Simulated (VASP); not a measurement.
# 1T-SnS2 monolayer under biaxial strain, part 7 of 7

Aim: strain 1T-SnS2 monolayer in both directions of its plane and follow energy, thickness and gap.

VASP 6.6.1, plane waves and PAW; the level of theory is named at each step.

Still holding for the runs below: LASPH is switched on together with spin-orbit coupling, so the change from the scalar run holds both.

So far. Step 21 (Strained, atoms relaxed, biaxial strain 0.04): The run ended after 4 ionic steps, 0.025 eV below its first step, once the forces on the free atoms met EDIFFG = -0.015.

### 22. Strained, levels with spin-orbit coupling, biaxial strain 0.04

This step: PBE with D3(BJ), spin-orbit coupling; plane waves and PAW (Sn, S) (VASP 6.6.1).

INCAR

```
SYSTEM = SnS2
PREC = Normal
ENCUT = 350
EDIFF = 1E-06
NELM = 120
ISMEAR = 0
SIGMA = 0.03
LREAL = .FALSE.
ALGO = Fast
GGA = PE
IVDW = 12
LNONCOLLINEAR = .TRUE.
MAGMOM = 0 0 0 0 0 0 0 0 0
NBANDS = 28
GGA_COMPAT = .FALSE.
LASPH = .TRUE.
LSORBIT = .TRUE.
LWAVE = .FALSE.
LCHARG = .FALSE.
KPAR = 4
IDIPOL = 3
LDIPOL = .TRUE.
DIPOL = 0.5 0.5 0.5
LVHAR = .TRUE.
LVACPOTAV = .TRUE.
```

POSCAR

```
SnS2
1.0
    3.8069379377      0.0000000000      0.0000000000
   -1.9034689689      3.2969049647      0.0000000000
    0.0000000000      0.0000000000     22.0000000000
Sn S
1 2
Direct
    0.0000000000      0.0000000000      0.5000000000
    0.3333333333      0.6666666667      0.4348834157
    0.6666666667      0.3333333333      0.5651165843
```

KPOINTS

```
Automatic mesh
0
Gamma
9 9 1
0 0 0
```

KPOINTS_OPT

```
Line mode
14
Line-mode
Reciprocal
  0.00000000   0.00000000   0.00000000 GAMMA
  0.50000000   0.00000000   0.00000000 M

  0.50000000   0.00000000   0.00000000 M
  0.33333333   0.33333333   0.00000000 K

  0.33333333   0.33333333   0.00000000 K
  0.00000000   0.00000000   0.00000000 GAMMA
```

Potentials, in the order of the species: Sn and S (PBE family, release 64).

Command:

```bash
> mpirun -np 4 vasp_ncl
```

The program printed:

```text
[... set-up lines as in an earlier step ...]
 entering main loop
       N       E                     dE             d eps       ncg     rms          rms(c)
DAV:   1     0.108100309750E+03    0.10810E+03   -0.38536E+03   688   0.581E+02
DAV:   2     0.430771876196E+01   -0.10379E+03   -0.98303E+02  1056   0.138E+02
DAV:   3    -0.131973263629E+02   -0.17505E+02   -0.17242E+02   836   0.630E+01
DAV:   4    -0.137940226247E+02   -0.59670E+00   -0.59321E+00   936   0.147E+01
[...]
RMM:  15    -0.132205462094E+02   -0.38587E-05   -0.17617E-06   735   0.875E-03    0.205E-03
RMM:  16    -0.132205530808E+02   -0.68714E-05   -0.97970E-07   703   0.535E-03    0.215E-03
RMM:  17    -0.132205537164E+02   -0.63559E-06   -0.16736E-07   575   0.284E-03
 [... a notice as in an earlier step ...]

   1 F= -.13868531E+02 E0= -.13868531E+02  d E =-.958581E-22  mag=     0.0000    -0.0000    -0.0000
 Start KPOINTS_OPT (optional k-point list driver)
k-point batch [1-12\42]
       N       E                     dE             ncg
DAV:   1    -0.359206777877E+03   -0.20545E+04      696
DAV:   2    -0.145709932081E+04   -0.10979E+04     1072
DAV:   3    -0.165010971725E+04   -0.19301E+03      832
DAV:   4    -0.165643729330E+04   -0.63276E+01      984
DAV:   5    -0.165659843211E+04   -0.16114E+00      876
DAV:   6    -0.165660444476E+04   -0.60126E-02      964
DAV:   7    -0.165660459550E+04   -0.15075E-03      912
DAV:   8    -0.165660460102E+04   -0.55193E-05      808
DAV:   9    -0.165660460133E+04   -0.31042E-06      692
[...]
k-point batch [37-42\42]
       N       E                     dE             ncg
DAV:   1     0.171400652759E+04   -0.40278E+03      336
DAV:   2     0.117884281176E+04   -0.53516E+03      512
DAV:   3     0.107389868851E+04   -0.10494E+03      428
DAV:   4     0.107046448118E+04   -0.34342E+01      492
DAV:   5     0.107037113138E+04   -0.93350E-01      420
DAV:   6     0.107036676662E+04   -0.43648E-02      464
DAV:   7     0.107036663723E+04   -0.12940E-03      472
DAV:   8     0.107036663298E+04   -0.42465E-05      396
DAV:   9     0.107036663275E+04   -0.23075E-06      360
```

It took 65 s on 4 MPI ranks of Intel Xeon Platinum 8559C (Emerald Rapids), shared host; peak memory 1.6 GiB; 4.2 min of CPU time.

Parts of OUTCAR (step 22):

```text
 Edisp (eV)   -0.64798

  Total      -2.41243    -2.41243    -0.02991     0.00000     0.00000    -0.00000
  in kB     -13.99781   -13.99781    -0.17357     0.00000     0.00000    -0.00000
  external pressure =       -9.39 kB  Pullay stress =        0.00 kB

 POSITION                                       TOTAL-FORCE (eV/Angst)
 -----------------------------------------------------------------------------------
      0.00000      0.00000     11.00000        -0.000000      0.000000      0.000000
     -0.00000      2.19794      9.56744         0.000000      0.000000      0.006163
      1.90347      1.09897     12.43256        -0.000000      0.000000     -0.006163
 -----------------------------------------------------------------------------------
    total drift:                                0.000000     -0.000000     -0.000000

  FREE ENERGIE OF THE ION-ELECTRON SYSTEM (eV)
  ---------------------------------------------------
  free  energy   TOTEN  =       -13.8685312447 eV

  energy  without entropy=      -13.8685312447  energy(sigma->0) =      -13.86853124

[... 2 parts as in an earlier step ...]

[... 1 further part left out ...]
[key lines of the parts left out:]
E-fermi :  -4.2475
```

On-site spin-orbit energy by atom:

| atom | on-site spin-orbit energy (eV) |
| --- | --- |
| Sn1 | -0.0491 |
| S2 | -0.0023 |
| S3 | -0.0023 |

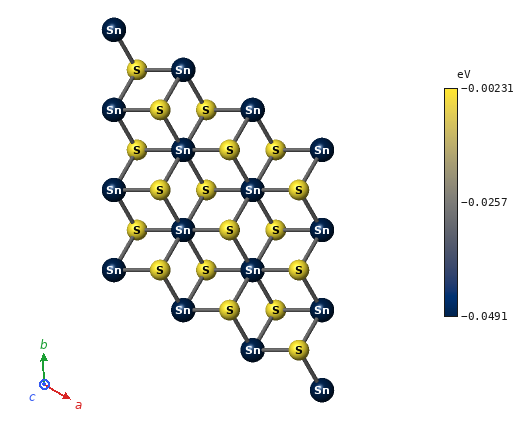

Atoms coloured by on-site spin-orbit energy. 3×3×1 cells are drawn. Some periodic images of atoms are drawn too.

### 23. All strains together

This step: monolayer under biaxial strain, PBE + D3(BJ); plane waves and PAW (VASP 6.6.1).

Derived from the runs above.

Numbers from this step:

| Quantity | Value |
| --- | --- |
| lattice a | 3.661 Å |

Gaps on mesh and path; the strain energy is without spin-orbit coupling. Strain series, by row:

```csv
biaxial strain (%),strain energy (J/m²),thickness (Å),gap with spin-orbit coupling (eV),least direct gap (eV),highest filled level below the vacuum (eV)
-4,0.1625,3.072,1.427,1.852,6.355
-3,0.08882,3.045,1.477,1.859,6.467
-2,0.03826,3.02,1.516,1.857,6.568
-1,0.009233,2.997,1.547,1.849,6.66
0,-3.45e-7,2.969,1.579,1.844,6.747
1,0.009224,2.943,1.602,1.834,6.823
2,0.03557,2.916,1.62,1.822,6.891
3,0.07776,2.89,1.636,1.806,6.955
4,0.1345,2.865,1.627,1.783,6.989
```

### 24. What came out

| Property | Result |
| --- | --- |
| lattice a | 3.66 Å |

What this shows: The gap with spin-orbit coupling runs from 1.43 eV at -4 % to 1.63 eV at +4 %; the largest value among the strains run is 1.64 eV, at +3 %, and the band edges may change valleys between rows. Under tension its steps for each per cent are +22, +19, +16 and -9 meV. A cubic fit of the strain energy gives a curvature of 93 N/m in E = k ε², which is C11 + C12 for this hexagonal sheet. The sheet's thickness goes from 3.07 to 2.87 Å. Gaps are read on mesh and path and are too small at this level. The small cell can't ripple under compression.

[Lines on the potential files, build, host, timing and source positions are cut from VASP's logs without a mark.]

[Logs are printed without paths, hosts, clocks, repeated set-up lines and the standing remarks that a program may print on its own settings, such as how far it seeks lower states.]

[Hosts, paths, dates, database ids (printed as entryN), source tags and the programs' standing remarks are cut or masked in the printed files.]

[Runs that stopped without an error message from VASP are left out.]

[In band tables of VASP the shares of atoms and orbitals are scaled to a sum of 1 inside the atoms' spheres.]
